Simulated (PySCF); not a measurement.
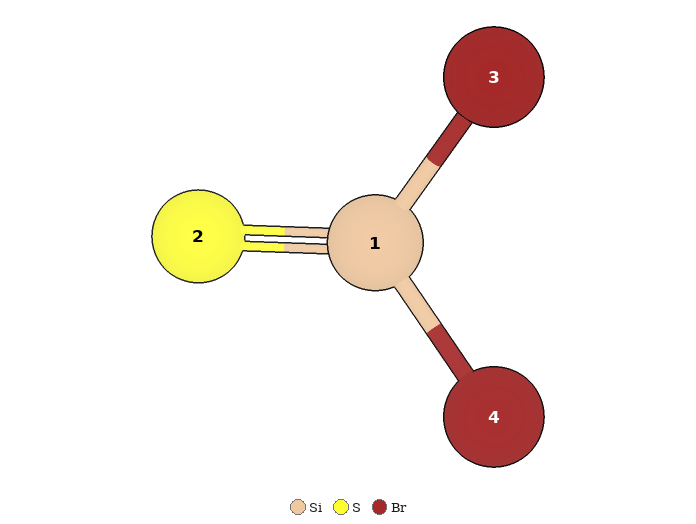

The geometry was computed by an optimisation with PBE/def2-SVP.

Which atoms are bonded, and how long are the bonds?

```csv
bond,length (Å),order
Si1–S2,1.957,double
Si1–Br3,2.216,single
Si1–Br4,2.216,single
```

Cost: the run behind this (4 atoms in its input) took 63 s (wall time) on 4 threads (processor not recorded).
